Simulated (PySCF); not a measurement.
**NMR shielding calculation, with input and output: C7H8Cl2Si**

- system: C7H8Cl2Si, SMILES C[Si](Cl)(Cl)c1ccccc1
- method: GIAO CAM-B3LYP/pcSseg-1 NMR shielding, non-relativistic, IEF-PCM chloroform (PySCF 2.14.0)

The geometry comes from this level: GFN2-xTB. Figures and captions count atoms from 1; the log counts them from 0 in places.

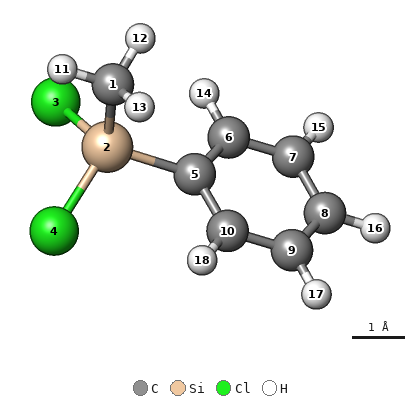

Fig. 1: The structure as given in the input (ball-and-stick view, seen at a tilt; atoms are numbered from 1 in the order of the input). Bond lengths as drawn: Cl–Si 2.03 Å, C–C 1.38 to 1.39 Å, C–H 1.08 to 1.09 Å and C–Si 1.89 to 1.90 Å.

Input file:
```
{"job": {"xc": "CAM-B3LYP", "basis": "pcSseg-1", "solvent": "chloroform", "kind": "nmr", "pop": true}, "charge": 0, "multiplicity": 1}
C     -2.799200    -0.930659     0.285221
Si    -1.785101     0.405422    -0.613506
Cl    -2.466458     2.239397    -0.059697
Cl    -2.048222     0.199729    -2.619399
C      0.061149     0.284203    -0.215898
C      0.607610     0.966138     0.870126
C      1.951696     0.858718     1.176166
C      2.778556     0.062825     0.401539
C      2.252722    -0.623408    -0.680034
C      0.908197    -0.513812    -0.983210
H     -3.856314    -0.848258     0.046502
H     -2.696352    -0.842990     1.362753
H     -2.473648    -1.927298     0.002254
H     -0.028438     1.593075     1.477583
H      2.355584     1.398028     2.020508
H      3.829016    -0.020597     0.638573
H      2.892351    -1.244870    -1.289550
H      0.508094    -1.049325    -1.831588
```

The first line tells a small driver script what to run in PySCF; the rest is the geometry in Å.

Launched with:
```bash
OMP_NUM_THREADS=1 python <driver script> task.json out
```

Log:
```
coarse grid: 17440 points
cycle   1  E = -1481.2554682041  dE =  1.757e+00  |g| = 4.757e-01  |ddm| = 4.186e+00
cycle   2  E = -1481.2827534605  dE = -2.729e-02  |g| = 4.008e-01  |ddm| = 1.043e+00
cycle   3  E = -1481.3198974646  dE = -3.714e-02  |g| = 3.478e-02  |ddm| = 4.336e-01
cycle   4  E = -1481.3200893714  dE = -1.919e-04  |g| = 2.567e-02  |ddm| = 7.825e-02
cycle   5  E = -1481.3202529484  dE = -1.636e-04  |g| = 5.179e-03  |ddm| = 2.787e-02
cycle   6  E = -1481.3202599913  dE = -7.043e-06  |g| = 1.384e-03  |ddm| = 6.688e-03
final grid: 156856 points
cycle   7  E = -1481.3865526123  dE = -2.960e-05  |g| = 4.483e-03  |ddm| = 3.020e-02
cycle   8  E = -1481.3865539310  dE = -1.319e-06  |g| = 4.002e-03  |ddm| = 8.623e-03
cycle   9  E = -1481.3865578615  dE = -3.931e-06  |g| = 3.349e-04  |ddm| = 3.531e-03
cycle  10  E = -1481.3865578817  dE = -2.027e-08  |g| = 1.863e-04  |ddm| = 4.465e-04
cycle  11  E = -1481.3865578911  dE = -9.349e-09  |g| = 3.344e-05  |ddm| = 1.860e-04
cycle  12  E = -1481.3865578914  dE = -2.979e-10  |g| = 1.092e-05  |ddm| = 5.081e-05
```

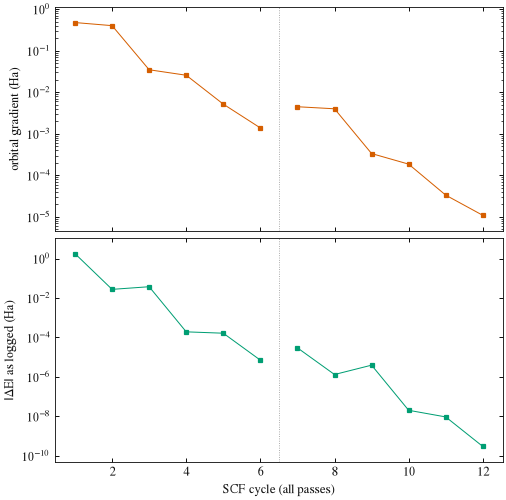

Fig. 2: Convergence of the self-consistent field: orbital gradient and size of the energy change against the SCF cycle. The dotted line marks the change from a coarse to the final integration grid. The first 6 cycles use a coarse grid, the final grid takes over at cycle 7, and the field converges after 12 cycles in all.

```
converged SCF energy = -1481.3865578914

GIAO shielding tensors (ppm)
atom      isotropic    diamagn.    paramagn.     s11        s22        s33       span
  0 C      174.025     252.552     -78.527    162.405    169.361    190.309     27.904
  1 Si     308.787     878.102    -569.315    297.036    306.438    322.888     25.852
  2 Cl     891.937    1148.881    -256.943    805.828    879.731    990.252    184.423
  3 Cl     891.767    1148.882    -257.115    805.706    879.351    990.244    184.537
  4 C       39.209     263.357    -224.148    -54.310     -4.400    176.337    230.647
  5 C       42.476     253.477    -211.000    -76.855     25.534    178.751    255.607
  6 C       47.997     253.609    -205.612    -68.435     34.460    177.965    246.400
  7 C       43.847     254.683    -210.836    -72.868     25.950    178.460    251.328
  8 C       48.004     253.603    -205.598    -68.421     34.459    177.975    246.397
  9 C       42.465     253.500    -211.035    -76.889     25.544    178.740    255.629
 10 H       30.767      26.450       4.317     26.916     27.952     37.432     10.516
 11 H       31.020      31.154      -0.134     26.502     29.065     37.494     10.991
 12 H       31.019      31.159      -0.140     26.498     29.068     37.492     10.994
 13 H       23.825      33.427      -9.601     18.770     21.918     30.788     12.019
 14 H       23.941      30.249      -6.308     20.140     24.370     27.314      7.174
 15 H       23.878      29.206      -5.328     20.438     24.563     26.632      6.193
 16 H       23.941      30.251      -6.310     20.140     24.369     27.315      7.175
 17 H       23.825      33.435      -9.609     18.769     21.912     30.795     12.025
```

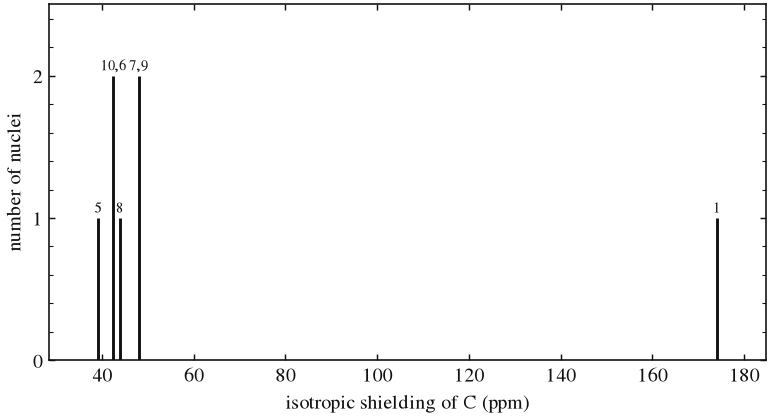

Fig. 3: Isotropic shieldings of the carbon nuclei in this fixed geometry, labelled by atom number; shielding grows to the right, so chemical shift grows to the left. The least shielded is C5 (39.2 ppm), the most shielded C1 (174.0 ppm).

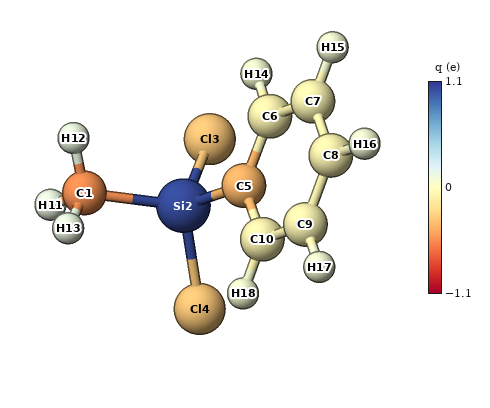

Fig. 4: Mulliken charges, as the colour of each atom (ball-and-stick view, seen at a tilt; atoms are numbered from 1 in the order of the input). By element: C −0.53 to −0.05, Si +1.01, Cl −0.31 and H +0.07 to +0.14 e.

Summary:

- outcome: converged
- total energy: −1481.386558 hartree
- HOMO: −8.77 eV
- LUMO: 0.27 eV
- dipole moment: 3.02 D
- isotropic shielding, C: 39.2 to 174.0 ppm
- isotropic shielding, Si: 308.8 ppm
- isotropic shielding, Cl: 891.8 to 891.9 ppm
- isotropic shielding, H: 23.8 to 31.0 ppm
- hardware: 1 CPU thread, shared host
- wall time: 1.8 min
- peak memory: 1.3 GiB

Hardware: one thread of Intel Xeon Platinum 8488C. The machine was shared with other jobs.
